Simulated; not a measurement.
## Electronic structure of C₂H₉GaSe in real space

Input file:

```
crystal:
  periodic: [false, false, false]
  atoms:
    - {symbol: Ga, position_ang: [0.564231, 0.801656, -1.880017]}
    - {symbol: Se, position_ang: [0.470335, 0.685569, 0.726375]}
    - {symbol: C, position_ang: [0.956040, -1.180512, 0.921689]}
    - {symbol: C, position_ang: [-1.449619, 0.478696, 0.891080]}
    - {symbol: H, position_ang: [0.432838, -1.773710, 0.159845]}
    - {symbol: H, position_ang: [0.709733, -1.525628, 1.934313]}
    - {symbol: H, position_ang: [2.039757, -1.247414, 0.759136]}
    - {symbol: H, position_ang: [-1.805336, -0.229892, 0.131162]}
    - {symbol: H, position_ang: [-1.701905, 0.137370, 1.903493]}
    - {symbol: H, position_ang: [-1.893362, 1.466276, 0.709234]}
    - {symbol: H, position_ang: [2.128214, 0.712319, -2.075763]}
    - {symbol: H, position_ang: [-0.159910, 2.191679, -2.074193]}
    - {symbol: H, position_ang: [-0.291027, -0.516389, -2.106353]}
basis:
  gaussian: {orbitals: def2-TZVP, initial_orbitals: start.molden}
hamiltonian: {xc: pbe0, dispersion: d4}
scf: {omitted_lower_state_checks: [starts]}
output: {orbitals: {seedname: orbitals}}
```

Launched as:

```sh
dft run in.yaml --threads 2 --pin off --events-out ev --progress --plain --max-ram 32768MiB --backend cpu
```

Geometry: PBE0-D4/def2-SVP.

Theory: RKS PBE0-D4/def2-TZVP.

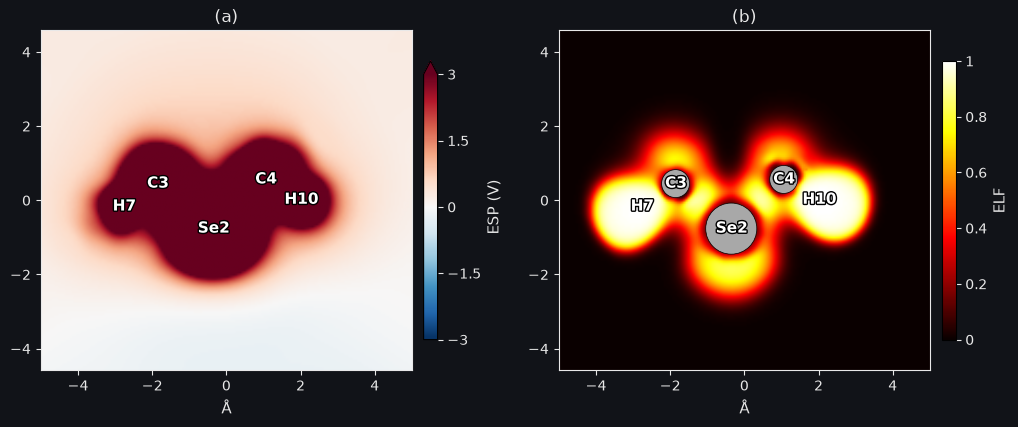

Figure 1. (a) electrostatic potential; (b) electron localisation function on the plane of atoms Se2, C4 and H10. Grey discs cover the atomic cores in the ELF map.

Question: Interpret the plot.

Answer:
- Atoms in the plane: Se, C and H.
- C–Se (1.94 Å): the ELF peaks at about 0.90 between the atoms (localised, covalent bonding).
- C–H (1.10 Å): the ELF climbs to about 1 towards the hydrogen, as it does in any bond to H: an ordinary covalent bond to hydrogen.
- The ELF also peaks beside Se2, away from the bonds: lone-pair regions.
- The potential has no marked negative region in this plane.

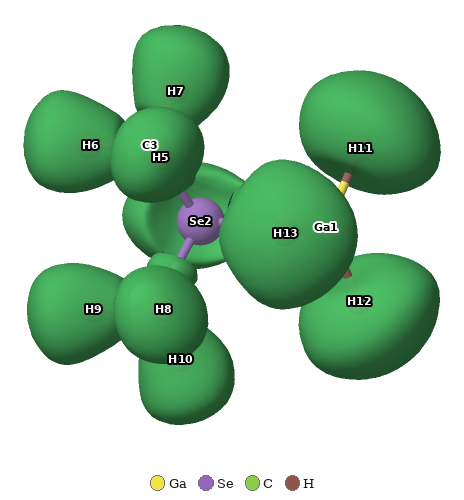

Figure 2. Isosurface of the electron localisation function at 0.75 (green), seen at a tilt. Core shells and regions of very low density are left out.

Question: Identify the bonds, lone pairs and shells in this picture.

Answer: At this value the surface marks out two regions between bonded C–Se atoms (shared pairs), nine regions around hydrogen nuclei and one lobe on Se, pointing away from the bonds (lone pairs).


 Ga–Se (2.61 Å): the ELF peaks at about 0.90 between the atoms (a covalent bond).

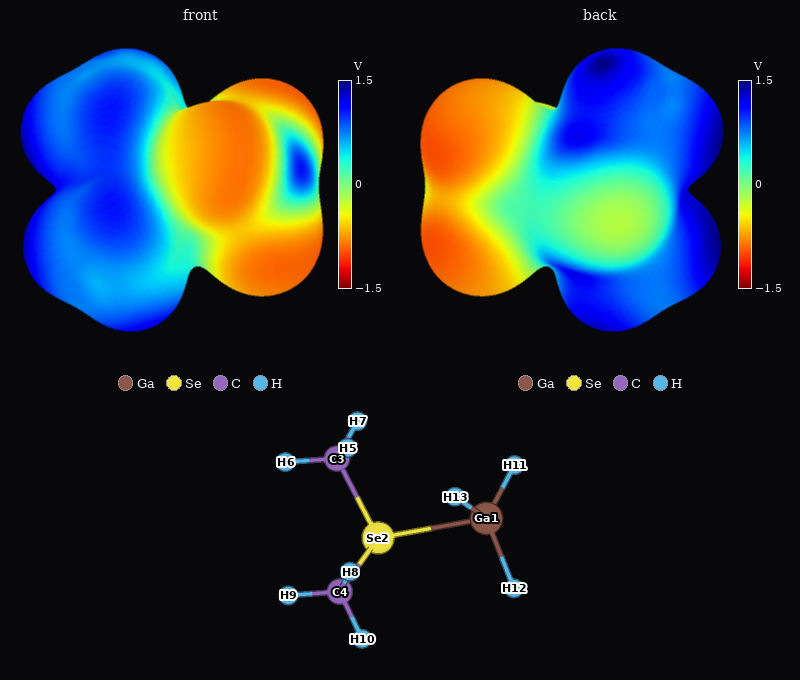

Figure 3. The molecular electrostatic potential painted on the density surface at 0.002 e/bohr³, seen from the front and from behind; red is negative and blue positive. The bare structure is drawn below in the same view.

Question: Where is the surface potential most negative and most positive?

Answer: The most negative region (about −1.0 V, or −23 kcal/mol for a unit charge) lies over H11 and H12, the most positive (about +1.4 V, or +32 kcal/mol for a unit charge) over H6, H7 and H9.

Time and hardware: the PBE0-D4/def2-TZVP single point behind this (13 atoms in its input) took 7 s of wall time on 2 threads of AMD EPYC 7R13. The host was shared, so the time is rough. The program was a development build.
